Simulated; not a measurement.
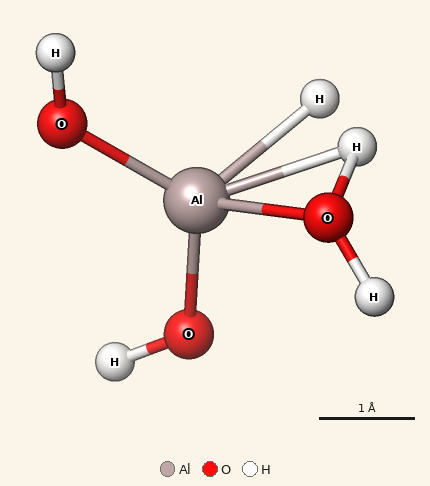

Figure 1. The starting structure (ball-and-stick view, seen at a tilt). Sticks mark near contacts. Bond lengths as drawn: Al–H 1.78 to 1.80 Å, Al–O 1.70 to 1.85 Å and H–O 0.96 to 1.24 Å.

## AlH$_{5}$O$_{3}$: molecular dynamics (part 1 of 4)

The run: molecular dynamics of AlH$_{5}$O$_{3}$. Method and program: RKS PBE0-D4/def2-SVP.

It belongs to a series of runs on one base structure; here: dynamics from the highest image of the converged band.

Input file:
```yaml
crystal:
  periodic: [false, false, false]
  atoms:
    - { symbol: Al, position_ang: [-0.095461, -0.189834, 0.220241] }
    - { symbol: O, position_ang: [0.82038, 0.759201, -1.075176] }
    - { symbol: O, position_ang: [0.777164, -0.949687, 1.462669] }
    - { symbol: O, position_ang: [-1.423511, -0.965015, -0.506856] }
    - { symbol: H, position_ang: [0.133073, 1.500756, -0.360417] }
    - { symbol: H, position_ang: [-0.456808, 1.523952, 0.521945] }
    - { symbol: H, position_ang: [0.534636, 0.693867, -1.995966] }
    - { symbol: H, position_ang: [1.579976, -0.641109, 1.881356] }
    - { symbol: H, position_ang: [-1.869448, -1.732129, -0.147595] }
basis:
  gaussian: { orbitals: def2-SVP }
hamiltonian:
  xc: pbe0
  dispersion: d4
md:
  timestep: 0.5
  n_steps: 200
  ensemble: nve
  temperature: 300.0
  initial_velocities: maxwell_boltzmann
  seed: 7920
```

Machine: 2 threads of Arm Neoverse V2, 24 GiB of memory available, shared host.

Launch command:
```bash
dft run input.yaml --threads 2 --pin off --max-ram 3072MiB --backend cpu --events-out ev --progress --plain --runs-dir out
```

Output:
```
Engine: dft, aarch64-unknown-linux-gnu
Functional definition: PBE0
  parameter a = 0.25
  parameter kappa = 0.804
  parameter beta = 0.06672455060314922
  exchange = (1 - a)*pbe_x(kappa = kappa, mu = beta*pi^2/3) + a*exact_x
  correlation = pbe_c(beta = beta)
859 factors; integrals over basis functions are off by at most 2.6e-4 eV
mean field evaluation 1: about -12794.5708 eV, gradient 8.0e1 eV
mean field evaluation 2: about -12777.5611 eV, gradient 1.2e2 eV
mean field evaluation 4: about -12805.6299 eV, gradient 2.0e0 eV
mean field evaluation 8: about -12805.6351 eV, gradient 1.3e-2 eV
mean field -12805.63511727 eV, -470.5984105884 hartree, gradient 5.2e-5 eV, S^2 0.000000; 0 other end points of the search recorded, 0 dependent functions left out
the calculation of the forces begins
reference -12805.63514567 eV, -470.5984116322 hartree; 21, 21 occupied and 64, 64 virtual orbitals, 859 factors
md step     0: t =     0.00 fs  T =   300.0 K  F+E_penalty+E_count = -12805.74509696 eV  E_kin = 0.271446 eV  conserved = -12805.47365096 eV  (23 SCF iters)
these checks for a lower state are left out or cut short: starts, cluster_reference, orbital_swaps, neighbouring_geometries, increment
859 factors; integrals over basis functions are off by at most 2.6e-4 eV
mean field evaluation 16: about -12805.6223 eV, gradient 2.7e-2 eV
mean field -12805.62232493 eV, -470.5979404788 hartree, gradient 1.3e-5 eV, S^2 0.000000; 0 other end points of the search recorded, 0 dependent functions left out
the calculation of the forces begins
reference -12805.62235332 eV, -470.5979415220 hartree; 21, 21 occupied and 64, 64 virtual orbitals, 859 factors
md step     1: t =     0.50 fs  T =   286.3 K  F+E_penalty+E_count = -12805.73236936 eV  E_kin = 0.259073 eV  conserved = -12805.47329640 eV  (24 SCF iters, 3 dispersion substeps)
[... from here on the SCF iterations and repeated set-up lines of each step are left out, up to the last step ...]
md step     2: t =     1.00 fs  T =   251.7 K  F+E_penalty+E_count = -12805.70005669 eV  E_kin = 0.227785 eV  conserved = -12805.47227129 eV  (24 SCF iters, 3 dispersion substeps)
md step     3: t =     1.50 fs  T =   213.4 K  F+E_penalty+E_count = -12805.66422422 eV  E_kin = 0.193103 eV  conserved = -12805.47112076 eV  (24 SCF iters, 3 dispersion substeps)
md step     4: t =     2.00 fs  T =   190.3 K  F+E_penalty+E_count = -12805.64268128 eV  E_kin = 0.172164 eV  conserved = -12805.47051744 eV  (24 SCF iters, 3 dispersion substeps)
md step     5: t =     2.50 fs  T =   192.3 K  F+E_penalty+E_count = -12805.64477159 eV  E_kin = 0.173971 eV  conserved = -12805.47080081 eV  (24 SCF iters, 3 dispersion substeps)
md step     6: t =     3.00 fs  T =   215.0 K  F+E_penalty+E_count = -12805.66626099 eV  E_kin = 0.194541 eV  conserved = -12805.47172015 eV  (24 SCF iters, 3 dispersion substeps)
md step     7: t =     3.50 fs  T =   243.4 K  F+E_penalty+E_count = -12805.69293815 eV  E_kin = 0.220234 eV  conserved = -12805.47270375 eV  (24 SCF iters, 3 dispersion substeps)
md step     8: t =     4.00 fs  T =   260.7 K  F+E_penalty+E_count = -12805.70919834 eV  E_kin = 0.235899 eV  conserved = -12805.47329907 eV  (24 SCF iters, 3 dispersion substeps)
md step     9: t =     4.50 fs  T =   256.4 K  F+E_penalty+E_count = -12805.70528210 eV  E_kin = 0.231965 eV  conserved = -12805.47331756 eV  (24 SCF iters, 3 dispersion substeps)
md step    10: t =     5.00 fs  T =   229.7 K  F+E_penalty+E_count = -12805.68060019 eV  E_kin = 0.207842 eV  conserved = -12805.47275861 eV  (24 SCF iters, 3 dispersion substeps)
md step    11: t =     5.50 fs  T =   190.1 K  F+E_penalty+E_count = -12805.64380226 eV  E_kin = 0.172002 eV  conserved = -12805.47179997 eV  (24 SCF iters, 3 dispersion substeps)
md step    12: t =     6.00 fs  T =   153.5 K  F+E_penalty+E_count = -12805.60972145 eV  E_kin = 0.138857 eV  conserved = -12805.47086467 eV  (24 SCF iters, 3 dispersion substeps)
md step    13: t =     6.50 fs  T =   135.0 K  F+E_penalty+E_count = -12805.59264152 eV  E_kin = 0.122147 eV  conserved = -12805.47049406 eV  (24 SCF iters, 3 dispersion substeps)
md step    14: t =     7.00 fs  T =   140.6 K  F+E_penalty+E_count = -12805.59814380 eV  E_kin = 0.127193 eV  conserved = -12805.47095128 eV  (24 SCF iters, 3 dispersion substeps)
md step    15: t =     7.50 fs  T =   162.8 K  F+E_penalty+E_count = -12805.61926685 eV  E_kin = 0.147303 eV  conserved = -12805.47196430 eV  (24 SCF iters, 3 dispersion substeps)
md step    16: t =     8.00 fs  T =   185.2 K  F+E_penalty+E_count = -12805.64054010 eV  E_kin = 0.167592 eV  conserved = -12805.47294853 eV  (24 SCF iters, 3 dispersion substeps)
md step    17: t =     8.50 fs  T =   191.6 K  F+E_penalty+E_count = -12805.64681523 eV  E_kin = 0.173401 eV  conserved = -12805.47341383 eV  (24 SCF iters, 3 dispersion substeps)
md step    18: t =     9.00 fs  T =   174.4 K  F+E_penalty+E_count = -12805.63096373 eV  E_kin = 0.157807 eV  conserved = -12805.47315652 eV  (24 SCF iters, 3 dispersion substeps)
md step    19: t =     9.50 fs  T =   138.1 K  F+E_penalty+E_count = -12805.59719793 eV  E_kin = 0.124925 eV  conserved = -12805.47227333 eV  (24 SCF iters, 3 dispersion substeps)
md step    20: t =    10.00 fs  T =    97.6 K  F+E_penalty+E_count = -12805.55943748 eV  E_kin = 0.088267 eV  conserved = -12805.47117080 eV  (25 SCF iters, 3 dispersion substeps)
md step    21: t =    10.50 fs  T =    71.1 K  F+E_penalty+E_count = -12805.53478410 eV  E_kin = 0.064325 eV  conserved = -12805.47045902 eV  (25 SCF iters, 3 dispersion substeps)
md step    22: t =    11.00 fs  T =    70.3 K  F+E_penalty+E_count = -12805.53417715 eV  E_kin = 0.063604 eV  conserved = -12805.47057275 eV  (25 SCF iters, 3 dispersion substeps)
md step    23: t =    11.50 fs  T =    93.4 K  F+E_penalty+E_count = -12805.55590931 eV  E_kin = 0.084497 eV  conserved = -12805.47141279 eV  (25 SCF iters, 3 dispersion substeps)
md step    24: t =    12.00 fs  T =   126.7 K  F+E_penalty+E_count = -12805.58705526 eV  E_kin = 0.114603 eV  conserved = -12805.47245187 eV  (25 SCF iters, 3 dispersion substeps)
md step    25: t =    12.50 fs  T =   152.7 K  F+E_penalty+E_count = -12805.61135400 eV  E_kin = 0.138191 eV  conserved = -12805.47316297 eV  (24 SCF iters, 3 dispersion substeps)
md step    26: t =    13.00 fs  T =   159.3 K  F+E_penalty+E_count = -12805.61744806 eV  E_kin = 0.144173 eV  conserved = -12805.47327508 eV  (24 SCF iters, 3 dispersion substeps)
md step    27: t =    13.50 fs  T =   144.4 K  F+E_penalty+E_count = -12805.60343455 eV  E_kin = 0.130675 eV  conserved = -12805.47275920 eV  (24 SCF iters, 3 dispersion substeps)
md step    28: t =    14.00 fs  T =   116.7 K  F+E_penalty+E_count = -12805.57742340 eV  E_kin = 0.105623 eV  conserved = -12805.47180015 eV  (23 SCF iters, 3 dispersion substeps)
md step    29: t =    14.50 fs  T =    92.4 K  F+E_penalty+E_count = -12805.55441043 eV  E_kin = 0.083582 eV  conserved = -12805.47082823 eV  (25 SCF iters, 3 dispersion substeps)
md step    30: t =    15.00 fs  T =    87.3 K  F+E_penalty+E_count = -12805.54939721 eV  E_kin = 0.079008 eV  conserved = -12805.47038882 eV  (23 SCF iters, 3 dispersion substeps)
md step    31: t =    15.50 fs  T =   108.7 K  F+E_penalty+E_count = -12805.56910127 eV  E_kin = 0.098337 eV  conserved = -12805.47076475 eV  (22 SCF iters, 3 dispersion substeps)
md step    32: t =    16.00 fs  T =   150.4 K  F+E_penalty+E_count = -12805.60777899 eV  E_kin = 0.136057 eV  conserved = -12805.47172247 eV  (23 SCF iters, 3 dispersion substeps)
md step    33: t =    16.50 fs  T =   196.7 K  F+E_penalty+E_count = -12805.65070668 eV  E_kin = 0.177994 eV  conserved = -12805.47271219 eV  (24 SCF iters, 3 dispersion substeps)
md step    34: t =    17.00 fs  T =   231.2 K  F+E_penalty+E_count = -12805.68249851 eV  E_kin = 0.209233 eV  conserved = -12805.47326580 eV  (24 SCF iters, 3 dispersion substeps)
md step    35: t =    17.50 fs  T =   244.6 K  F+E_penalty+E_count = -12805.69451357 eV  E_kin = 0.221340 eV  conserved = -12805.47317386 eV  (24 SCF iters, 3 dispersion substeps)
md step    36: t =    18.00 fs  T =   238.6 K  F+E_penalty+E_count = -12805.68835990 eV  E_kin = 0.215892 eV  conserved = -12805.47246799 eV  (24 SCF iters, 3 dispersion substeps)
md step    37: t =    18.50 fs  T =   225.4 K  F+E_penalty+E_count = -12805.67533538 eV  E_kin = 0.203904 eV  conserved = -12805.47143113 eV  (24 SCF iters, 3 dispersion substeps)
md step    38: t =    19.00 fs  T =   222.3 K  F+E_penalty+E_count = -12805.67172856 eV  E_kin = 0.201134 eV  conserved = -12805.47059474 eV  (24 SCF iters, 3 dispersion substeps)
md step    39: t =    19.50 fs  T =   243.2 K  F+E_penalty+E_count = -12805.69051546 eV  E_kin = 0.220028 eV  conserved = -12805.47048769 eV  (24 SCF iters, 3 dispersion substeps)
md step    40: t =    20.00 fs  T =   289.8 K  F+E_penalty+E_count = -12805.73344657 eV  E_kin = 0.262228 eV  conserved = -12805.47121849 eV  (23 SCF iters, 3 dispersion substeps)
md step    41: t =    20.50 fs  T =   350.5 K  F+E_penalty+E_count = -12805.78947685 eV  E_kin = 0.317113 eV  conserved = -12805.47236393 eV  (24 SCF iters, 3 dispersion substeps)
md step    42: t =    21.00 fs  T =   406.5 K  F+E_penalty+E_count = -12805.84108293 eV  E_kin = 0.367774 eV  conserved = -12805.47330845 eV  (24 SCF iters, 3 dispersion substeps)
md step    43: t =    21.50 fs  T =   442.2 K  F+E_penalty+E_count = -12805.87368313 eV  E_kin = 0.400067 eV  conserved = -12805.47361587 eV  (24 SCF iters, 3 dispersion substeps)
md step    44: t =    22.00 fs  T =   452.5 K  F+E_penalty+E_count = -12805.88257937 eV  E_kin = 0.409429 eV  conserved = -12805.47315063 eV  (24 SCF iters, 3 dispersion substeps)
md step    45: t =    22.50 fs  T =   445.4 K  F+E_penalty+E_count = -12805.87513325 eV  E_kin = 0.403036 eV  conserved = -12805.47209721 eV  (24 SCF iters, 3 dispersion substeps)
md step    46: t =    23.00 fs  T =   438.4 K  F+E_penalty+E_count = -12805.86768112 eV  E_kin = 0.396704 eV  conserved = -12805.47097668 eV  (23 SCF iters, 3 dispersion substeps)
md step    47: t =    23.50 fs  T =   449.7 K  F+E_penalty+E_count = -12805.87733302 eV  E_kin = 0.406876 eV  conserved = -12805.47045705 eV  (22 SCF iters, 3 dispersion substeps)
md step    48: t =    24.00 fs  T =   487.4 K  F+E_penalty+E_count = -12805.91192845 eV  E_kin = 0.441044 eV  conserved = -12805.47088402 eV  (23 SCF iters, 3 dispersion substeps)
md step    49: t =    24.50 fs  T =   544.8 K  F+E_penalty+E_count = -12805.96497293 eV  E_kin = 0.492990 eV  conserved = -12805.47198267 eV  (23 SCF iters, 3 dispersion substeps)
md step    50: t =    25.00 fs  T =   604.1 K  F+E_penalty+E_count = -12806.01969521 eV  E_kin = 0.546581 eV  conserved = -12805.47311404 eV  (23 SCF iters, 3 dispersion substeps)
md step    51: t =    25.50 fs  T =   646.4 K  F+E_penalty+E_count = -12806.05864592 eV  E_kin = 0.584892 eV  conserved = -12805.47375377 eV  (23 SCF iters, 3 dispersion substeps)
md step    52: t =    26.00 fs  T =   661.2 K  F+E_penalty+E_count = -12806.07194118 eV  E_kin = 0.598250 eV  conserved = -12805.47369157 eV  (23 SCF iters, 3 dispersion substeps)
md step    53: t =    26.50 fs  T =   649.7 K  F+E_penalty+E_count = -12806.06083215 eV  E_kin = 0.587863 eV  conserved = -12805.47296957 eV  (23 SCF iters, 3 dispersion substeps)
md step    54: t =    27.00 fs  T =   624.6 K  F+E_penalty+E_count = -12806.03704153 eV  E_kin = 0.565195 eV  conserved = -12805.47184649 eV  (23 SCF iters, 3 dispersion substeps)
md step    55: t =    27.50 fs  T =   605.2 K  F+E_penalty+E_count = -12806.01839148 eV  E_kin = 0.547569 eV  conserved = -12805.47082261 eV  (22 SCF iters, 3 dispersion substeps)
md step    56: t =    28.00 fs  T =   608.2 K  F+E_penalty+E_count = -12806.02081147 eV  E_kin = 0.550329 eV  conserved = -12805.47048286 eV  (23 SCF iters, 3 dispersion substeps)
md step    57: t =    28.50 fs  T =   639.2 K  F+E_penalty+E_count = -12806.04947501 eV  E_kin = 0.578386 eV  conserved = -12805.47108918 eV  (23 SCF iters, 3 dispersion substeps)
md step    58: t =    29.00 fs  T =   688.2 K  F+E_penalty+E_count = -12806.09499333 eV  E_kin = 0.622670 eV  conserved = -12805.47232364 eV  (23 SCF iters, 3 dispersion substeps)
md step    59: t =    29.50 fs  T =   734.7 K  F+E_penalty+E_count = -12806.13825906 eV  E_kin = 0.664755 eV  conserved = -12805.47350380 eV  (23 SCF iters, 3 dispersion substeps)
md step    60: t =    30.00 fs  T =   759.1 K  F+E_penalty+E_count = -12806.16086813 eV  E_kin = 0.686855 eV  conserved = -12805.47401340 eV  (24 SCF iters, 3 dispersion substeps)
md step    61: t =    30.50 fs  T =   752.8 K  F+E_penalty+E_count = -12806.15473985 eV  E_kin = 0.681160 eV  conserved = -12805.47357971 eV  (23 SCF iters, 3 dispersion substeps)
md step    62: t =    31.00 fs  T =   722.8 K  F+E_penalty+E_count = -12806.12637451 eV  E_kin = 0.653976 eV  conserved = -12805.47239845 eV  (23 SCF iters, 3 dispersion substeps)
md step    63: t =    31.50 fs  T =   688.0 K  F+E_penalty+E_count = -12806.09367687 eV  E_kin = 0.622556 eV  conserved = -12805.47112074 eV  (23 SCF iters, 3 dispersion substeps)
md step    64: t =    32.00 fs  T =   669.1 K  F+E_penalty+E_count = -12806.07593868 eV  E_kin = 0.605431 eV  conserved = -12805.47050801 eV  (21 SCF iters, 3 dispersion substeps)
md step    65: t =    32.50 fs  T =   675.9 K  F+E_penalty+E_count = -12806.08244268 eV  E_kin = 0.611578 eV  conserved = -12805.47086479 eV  (23 SCF iters, 3 dispersion substeps)
md step    66: t =    33.00 fs  T =   702.9 K  F+E_penalty+E_count = -12806.10785241 eV  E_kin = 0.636007 eV  conserved = -12805.47184544 eV  (23 SCF iters, 3 dispersion substeps)
md step    67: t =    33.50 fs  T =   734.2 K  F+E_penalty+E_count = -12806.13716922 eV  E_kin = 0.664330 eV  conserved = -12805.47283943 eV  (23 SCF iters, 3 dispersion substeps)
md step    68: t =    34.00 fs  T =   753.2 K  F+E_penalty+E_count = -12806.15493272 eV  E_kin = 0.681518 eV  conserved = -12805.47341444 eV  (23 SCF iters, 3 dispersion substeps)
md step    69: t =    34.50 fs  T =   750.1 K  F+E_penalty+E_count = -12806.15215507 eV  E_kin = 0.678741 eV  conserved = -12805.47341420 eV  (23 SCF iters, 3 dispersion substeps)
md step    70: t =    35.00 fs  T =   725.3 K  F+E_penalty+E_count = -12806.12908559 eV  E_kin = 0.656232 eV  conserved = -12805.47285370 eV  (23 SCF iters, 3 dispersion substeps)
md step    71: t =    35.50 fs  T =   688.6 K  F+E_penalty+E_count = -12806.09496303 eV  E_kin = 0.623070 eV  conserved = -12805.47189306 eV  (23 SCF iters, 3 dispersion substeps)
md step    72: t =    36.00 fs  T =   656.7 K  F+E_penalty+E_count = -12806.06512677 eV  E_kin = 0.594202 eV  conserved = -12805.47092464 eV  (23 SCF iters, 3 dispersion substeps)
md step    73: t =    36.50 fs  T =   645.5 K  F+E_penalty+E_count = -12806.05459413 eV  E_kin = 0.584073 eV  conserved = -12805.47052070 eV  (23 SCF iters, 3 dispersion substeps)
md step    74: t =    37.00 fs  T =   661.3 K  F+E_penalty+E_count = -12806.06937639 eV  E_kin = 0.598325 eV  conserved = -12805.47105153 eV  (23 SCF iters, 3 dispersion substeps)
md step    75: t =    37.50 fs  T =   695.1 K  F+E_penalty+E_count = -12806.10119536 eV  E_kin = 0.628907 eV  conserved = -12805.47228840 eV  (23 SCF iters, 3 dispersion substeps)
md step    76: t =    38.00 fs  T =   726.8 K  F+E_penalty+E_count = -12806.13111122 eV  E_kin = 0.657617 eV  conserved = -12805.47349433 eV  (23 SCF iters, 3 dispersion substeps)
md step    77: t =    38.50 fs  T =   736.8 K  F+E_penalty+E_count = -12806.14065182 eV  E_kin = 0.666713 eV  conserved = -12805.47393893 eV  (24 SCF iters, 3 dispersion substeps)
md step    78: t =    39.00 fs  T =   717.9 K  F+E_penalty+E_count = -12806.12291758 eV  E_kin = 0.649559 eV  conserved = -12805.47335858 eV  (24 SCF iters, 3 dispersion substeps)
md step    79: t =    39.50 fs  T =   679.1 K  F+E_penalty+E_count = -12806.08660388 eV  E_kin = 0.614488 eV  conserved = -12805.47211586 eV  (22 SCF iters, 3 dispersion substeps)
md step    80: t =    40.00 fs  T =   640.4 K  F+E_penalty+E_count = -12806.05046405 eV  E_kin = 0.579474 eV  conserved = -12805.47098976 eV  (23 SCF iters, 3 dispersion substeps)
md step    81: t =    40.50 fs  T =   620.0 K  F+E_penalty+E_count = -12806.03157596 eV  E_kin = 0.560945 eV  conserved = -12805.47063138 eV  (24 SCF iters, 3 dispersion substeps)
md step    82: t =    41.00 fs  T =   623.8 K  F+E_penalty+E_count = -12806.03552964 eV  E_kin = 0.564420 eV  conserved = -12805.47110965 eV  (23 SCF iters, 3 dispersion substeps)
md step    83: t =    41.50 fs  T =   644.5 K  F+E_penalty+E_count = -12806.05512252 eV  E_kin = 0.583120 eV  conserved = -12805.47200296 eV  (23 SCF iters, 3 dispersion substeps)
md step    84: t =    42.00 fs  T =   667.2 K  F+E_penalty+E_count = -12806.07648350 eV  E_kin = 0.603658 eV  conserved = -12805.47282573 eV  (23 SCF iters, 3 dispersion substeps)
md step    85: t =    42.50 fs  T =   677.8 K  F+E_penalty+E_count = -12806.08660303 eV  E_kin = 0.613318 eV  conserved = -12805.47328472 eV  (23 SCF iters, 3 dispersion substeps)
md step    86: t =    43.00 fs  T =   668.6 K  F+E_penalty+E_count = -12806.07823859 eV  E_kin = 0.604977 eV  conserved = -12805.47326119 eV  (23 SCF iters, 3 dispersion substeps)
md step    87: t =    43.50 fs  T =   640.3 K  F+E_penalty+E_count = -12806.05204658 eV  E_kin = 0.579317 eV  conserved = -12805.47273000 eV  (23 SCF iters, 3 dispersion substeps)
md step    88: t =    44.00 fs  T =   602.4 K  F+E_penalty+E_count = -12806.01686275 eV  E_kin = 0.545058 eV  conserved = -12805.47180506 eV  (29 SCF iters, 3 dispersion substeps)
md step    89: t =    44.50 fs  T =   570.9 K  F+E_penalty+E_count = -12805.98746589 eV  E_kin = 0.516589 eV  conserved = -12805.47087732 eV  (29 SCF iters, 3 dispersion substeps)
md step    90: t =    45.00 fs  T =   561.0 K  F+E_penalty+E_count = -12805.97819229 eV  E_kin = 0.507642 eV  conserved = -12805.47055041 eV  (29 SCF iters, 3 dispersion substeps)
md step    91: t =    45.50 fs  T =   577.6 K  F+E_penalty+E_count = -12805.99384084 eV  E_kin = 0.522650 eV  conserved = -12805.47119116 eV  (29 SCF iters, 3 dispersion substeps)
md step    92: t =    46.00 fs  T =   610.1 K  F+E_penalty+E_count = -12806.02449180 eV  E_kin = 0.551999 eV  conserved = -12805.47249297 eV  (29 SCF iters, 3 dispersion substeps)
md step    93: t =    46.50 fs  T =   637.3 K  F+E_penalty+E_count = -12806.05025791 eV  E_kin = 0.576622 eV  conserved = -12805.47363586 eV  (29 SCF iters, 3 dispersion substeps)
md step    94: t =    47.00 fs  T =   640.7 K  F+E_penalty+E_count = -12806.05358642 eV  E_kin = 0.579683 eV  conserved = -12805.47390304 eV  (28 SCF iters, 3 dispersion substeps)
md step    95: t =    47.50 fs  T =   615.6 K  F+E_penalty+E_count = -12806.03013711 eV  E_kin = 0.556980 eV  conserved = -12805.47315693 eV  (27 SCF iters, 3 dispersion substeps)
md step    96: t =    48.00 fs  T =   573.7 K  F+E_penalty+E_count = -12805.99096288 eV  E_kin = 0.519065 eV  conserved = -12805.47189815 eV  (28 SCF iters, 3 dispersion substeps)
md step    97: t =    48.50 fs  T =   535.0 K  F+E_penalty+E_count = -12805.95500338 eV  E_kin = 0.484086 eV  conserved = -12805.47091730 eV  (24 SCF iters, 3 dispersion substeps)
md step    98: t =    49.00 fs  T =   515.5 K  F+E_penalty+E_count = -12805.93719609 eV  E_kin = 0.466459 eV  conserved = -12805.47073670 eV  (24 SCF iters, 3 dispersion substeps)
md step    99: t =    49.50 fs  T =   518.6 K  F+E_penalty+E_count = -12805.94049506 eV  E_kin = 0.469200 eV  conserved = -12805.47129502 eV  (28 SCF iters, 3 dispersion substeps)
```

Run time: the PBE0-D4/def2-SVP dynamics run behind this (9 atoms in its input) took 3.9 min of wall time on 2 threads of Arm Neoverse V2. The machine was shared with other jobs. The program was a development build.
